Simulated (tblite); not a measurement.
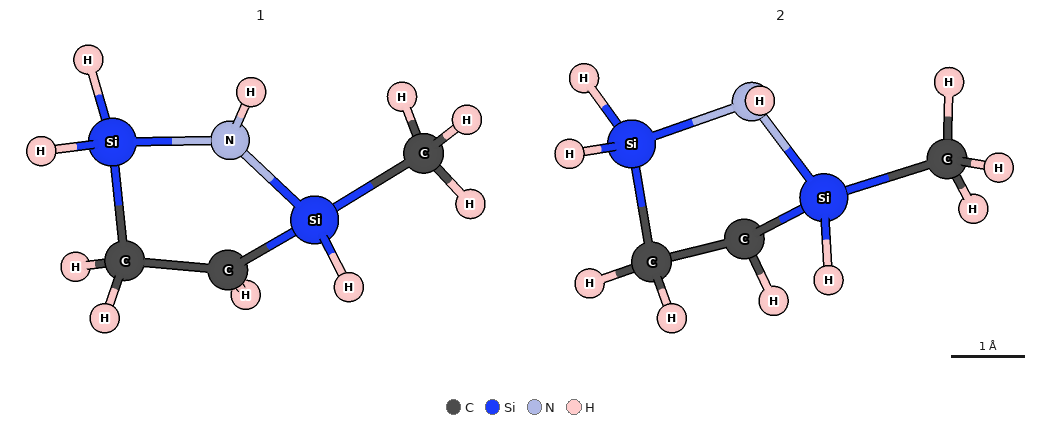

Two geometries of C3H10NSi2 (multiplicity 2), drawn at one scale. One is the start of a relaxation, the other its converged end. A ball-and-stick model, seen from a free direction.

Computed with GFN2-xTB geometry optimisation, gas phase in tblite. 

Question: Which geometry has the lower energy?

Answer: Structure 1 is the relaxed one. The largest move after the best rigid fit is that of an H atom, 0.68 Å. By element the largest moves are H 0.68 Å, N 0.57 Å, C 0.53 Å, Si 0.37 Å. Some distances before and after: N–Si 1.793 → 1.718 Å, H–N 1.064 → 1.004 Å, C–Si 1.874 → 1.924 Å, C–C 1.518 → 1.469 Å. Among the angles between lasting bonds that change: Si–N–Si 100.7° → 117.9°, Si–C–C 100.1° → 114.9°, Si–C–H 113.8° → 125.8°. Groups turn about C–Si by about 25°. Over 113 geometry steps the energy falls by 1.213 eV.

The GFN2-xTB geometry optimisation behind this (16 atoms in its input) needed 0.79 s of wall time on one thread of Arm Neoverse V1, with a peak memory of 0.18 GiB. The host was shared with other jobs.
